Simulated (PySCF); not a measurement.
NMR shielding calculation of CH$_{9}$Ge$_{2}$N

System: CH$_{9}$Ge$_{2}$N, SMILES [NH2][GeH2][CH2][GeH3].
Method: GIAO PBE0/pcSseg-1 NMR shielding, non-relativistic, gas phase (PySCF 2.14.0).

The geometry comes from this level: GFN2-xTB. Figures and captions count atoms from 1; the log counts them from 0 in places.

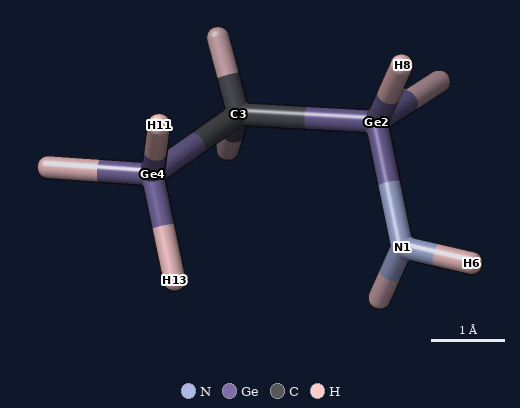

*The structure (stick view, seen at a tilt; atoms are numbered from 1 in the order of the input). Sticks mark near contacts.*

Bond lengths as drawn: C–Ge 1.96 to 1.97 Å, C–H 1.09 Å, Ge–H 1.49 to 1.53 Å, Ge–N 1.81 Å and H–N 1.01 Å.

**Results in brief**

```csv
quantity,value
outcome,converged
total energy,−4251.183513 hartree
HOMO,−7.12 eV
LUMO,0.93 eV
dipole moment,1.39 D
"isotropic shielding, N",268.2 ppm
"isotropic shielding, Ge",1390.5 to 1566.2 ppm
"isotropic shielding, C",196.7 ppm
"isotropic shielding, H",26.4 to 32.3 ppm
hardware,"1 CPU thread, shared host"
wall time,20 s
peak memory,0.77 GiB
```

**Notes**

Spin–orbit coupling is left out, which matters for the heavy atoms.

**Input**
```
{"job": {"kind": "nmr", "xc": "PBE0", "basis": "pcSseg-1"}, "charge": 0, "multiplicity": 1}
N     -1.806793     0.831481    -0.498422
Ge    -1.148763    -0.825230    -0.178370
C      0.774042    -0.786023    -0.591842
Ge     1.711366     0.704224     0.271862
H     -1.566481     1.244650    -1.389018
H     -2.795847     0.967363    -0.344618
H     -1.826628    -1.931027    -0.982296
H     -1.451074    -1.082679     1.269603
H      0.908437    -0.720671    -1.672320
H      1.227773    -1.724997    -0.275000
H      1.638740     0.611986     1.759608
H      3.165156     0.681252    -0.108075
H      1.165682     2.030158    -0.140088
```

The first line tells a small driver script what to run in PySCF; the rest is the geometry in Å.

Run as:
```bash
OMP_NUM_THREADS=1 python <driver script> task.json out
```

**The program's output**
```
coarse grid: 47384 points
cycle   1  E = -4251.0637297016  dE = -1.216e+00  |g| = 1.256e+00  |ddm| = 3.331e+00
cycle   2  E = -4250.9857724511  dE =  7.796e-02  |g| = 1.324e+00  |ddm| = 1.233e+00
cycle   3  E = -4251.1779429111  dE = -1.922e-01  |g| = 1.627e-01  |ddm| = 8.413e-01
cycle   4  E = -4251.1828241707  dE = -4.881e-03  |g| = 6.512e-02  |ddm| = 1.558e-01
cycle   5  E = -4251.1835325336  dE = -7.084e-04  |g| = 6.507e-03  |ddm| = 4.648e-02
cycle   6  E = -4251.1835402033  dE = -7.670e-06  |g| = 2.648e-03  |ddm| = 8.020e-03
final grid: 96624 points
cycle   7  E = -4251.1835089397  dE =  1.843e-06  |g| = 3.738e-03  |ddm| = 5.540e-03
cycle   8  E = -4251.1835047801  dE =  4.160e-06  |g| = 5.463e-03  |ddm| = 7.935e-03
cycle   9  E = -4251.1835126312  dE = -7.851e-06  |g| = 2.054e-04  |ddm| = 4.669e-03
cycle  10  E = -4251.1835126381  dE = -6.969e-09  |g| = 3.798e-05  |ddm| = 1.548e-04
cycle  11  E = -4251.1835126384  dE = -3.020e-10  |g| = 2.695e-06  |ddm| = 3.217e-05
```

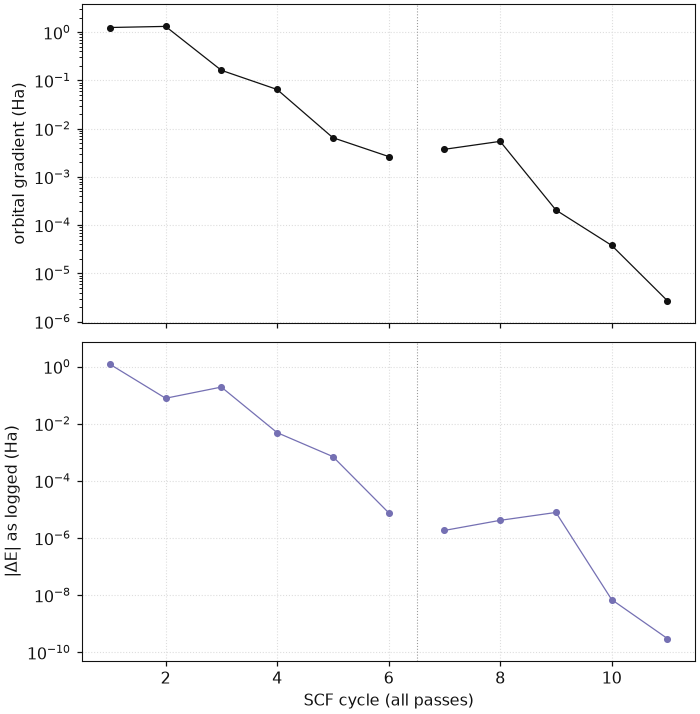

*Convergence of the self-consistent field: orbital gradient and size of the energy change against the SCF cycle. The dotted line marks the change from a coarse to the final integration grid.*

The first 6 cycles use a coarse grid, the final grid takes over at cycle 7, and the field converges after 11 cycles in all.

```
converged SCF energy = -4251.1835126384

GIAO shielding tensors (ppm)
atom      isotropic    diamagn.    paramagn.     s11        s22        s33       span
  0 N      268.248     317.309     -49.061    228.734    260.997    315.014     86.281
  1 Ge    1390.534    2755.070   -1364.537   1297.843   1358.659   1515.099    217.256
  2 C      196.737     254.921     -58.184    188.450    197.737    204.024     15.574
  3 Ge    1566.210    2755.379   -1189.169   1497.835   1519.165   1681.629    183.793
  4 H       32.259      32.100       0.159     23.746     29.594     43.438     19.692
  5 H       32.040      30.150       1.890     23.125     26.933     46.064     22.939
  6 H       26.413      28.525      -2.113     19.288     21.125     38.824     19.536
  7 H       27.255      29.497      -2.242     21.525     21.578     38.662     17.137
  8 H       31.438      31.370       0.068     25.561     28.948     39.804     14.243
  9 H       31.683      30.955       0.728     25.134     28.839     41.077     15.943
 10 H       28.179      29.418      -1.239     21.259     23.402     39.876     18.618
 11 H       28.001      28.785      -0.784     21.016     22.422     40.565     19.550
 12 H       27.941      29.651      -1.710     20.250     24.632     38.941     18.691
```

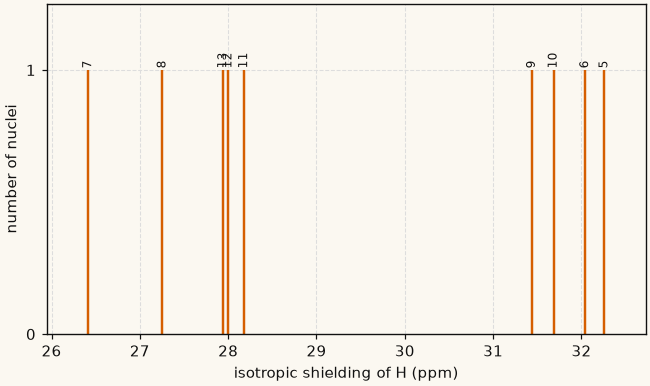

*Isotropic shieldings of the hydrogen nuclei in this fixed geometry, labelled by atom number; shielding grows to the right, so chemical shift grows to the left.*

The least shielded is H7 (26.4 ppm), the most shielded H5 (32.3 ppm).

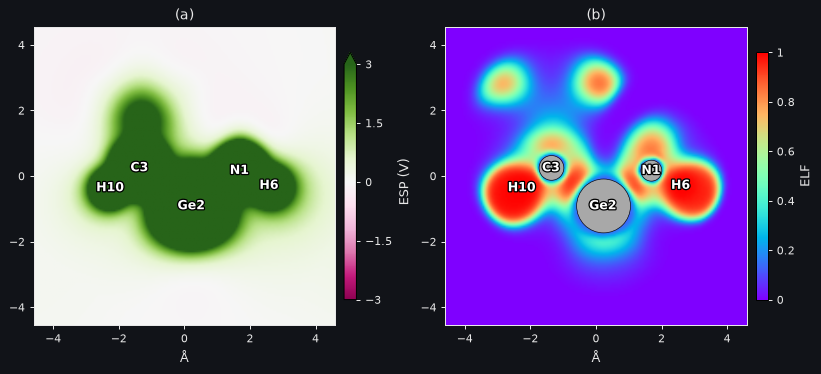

*(a) electrostatic potential; (b) ELF on the plane of atoms Ge2, N1 and H6. Grey discs, where drawn, cover atomic cores.*

Ge–N (1.81 Å): the ELF peaks at about 0.90 in the valence shell of N, 0.7 Å from its nucleus, and is about 0.45 at the midpoint. C–Ge (1.97 Å): the ELF peaks at about 0.95 in the valence shell of C, 0.7 Å from its nucleus, and is about 0.75 at the midpoint. N–H (1.01 Å): the ELF climbs to about 1 towards the hydrogen, as it does in any bond to H (a covalent bond by its length). C–H (1.09 Å): the ELF climbs to about 1 towards the hydrogen; a covalent bond by its length. The potential has no marked negative region in this plane.

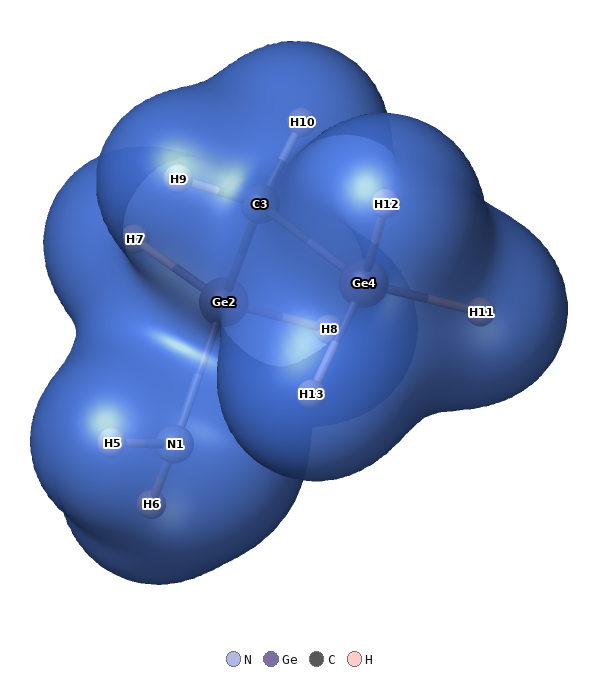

*Isosurface of the electron density at 0.05 e/Å³ (blue), seen at an oblique angle.*

At this value the surface is in one piece. On the grid the lowest density along these lines, outside the cores, is 0.99 e/Å³ (Ge–N, 1.81 Å), 0.84 e/Å³ (C–Ge, 1.96 Å), 2.2 e/Å³ (N–H, 1.01 Å) and 1.8 e/Å³ (C–H, 1.09 Å).

Hardware: one thread of Arm Neoverse V2. The machine was shared with other jobs.
